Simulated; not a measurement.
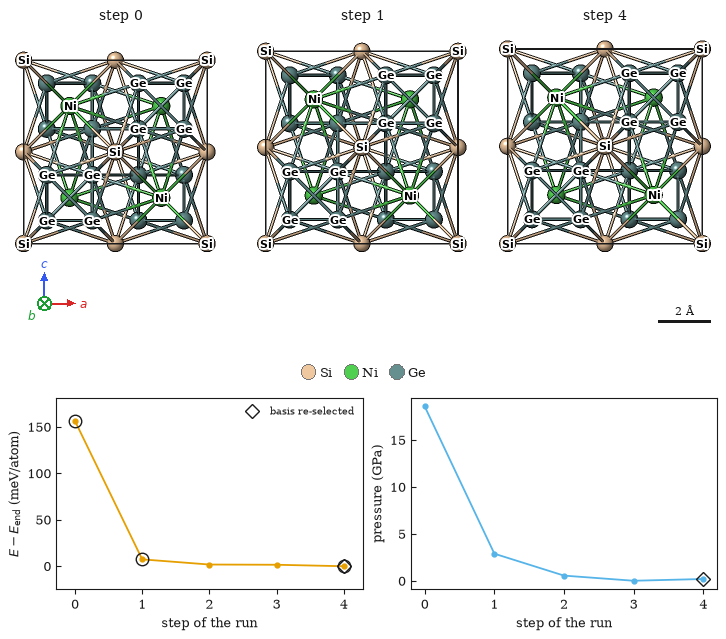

Frames of a relaxation of crystalline SiNiGe4 (a generated structure, set up in F-43m) (coarse preliminary run), marked on the history of the run. A ball-and-stick model of the conventional cell (4 times the calculation's cell), seen along the b axis. Lengths and directions refer to the drawn axes.

All numbers below come from DFT PBE, scalar-relativistic, plane waves, PAW. (plane-wave cutoff 420 eV; k-point mesh 4 × 4 × 4; occupations gaussian; smearing width 0.1 eV; collinear spin; cell and atoms relaxed; force threshold 0.04 eV/Å; at most 70 steps)

Q: Describe the path.

A: After 3 accepted moves (4 points after the start) the energy has fallen by 156 meV per atom. The largest force component goes from 0.31 to 0.0052 eV/Å. Pressure: 18.58 GPa at the start and 0.21 GPa at the end. The SCF was repeated once at an unchanged geometry on a basis and grid sized afresh for the cell, which shifted the energy by 1.6 meV per atom at most. The largest moves relative to the cell, 0.013 Å, are those of Ge atoms. Si and Ni stay in place. The volume changes by +19.6 %, with a = b = c 7.186 → 7.627 Å (+6.1 %). Some distances before and after: Ni–Si 3.112 → 3.303 Å, Ge–Si 2.977 → 3.163 Å, Ge–Ni 2.981 → 3.162 Å, Ge–Ge 2.525 → 2.700 Å. The space group stays F-43m (No. 216). The program noted that the starting moments weren't kept. Energy changes below include the shifts from bases selected anew. From step 0 to 1: volume +15.3 %, energy −149 meV per atom. From step 1 to 4: volume +3.7 %, energy −7.4 meV per atom.

Time and hardware: the PBE cell relaxation behind this (6 atoms in its input) needed 58 s of wall time on one thread of Arm Neoverse V1, with a peak memory of 0.41 GiB. Launch command: `dft run input.yaml --threads 1 --pin off --max-ram 2560MiB --backend cpu --events-out ev --progress --plain --runs-dir out`. The host was shared with other jobs. The program was a development build.
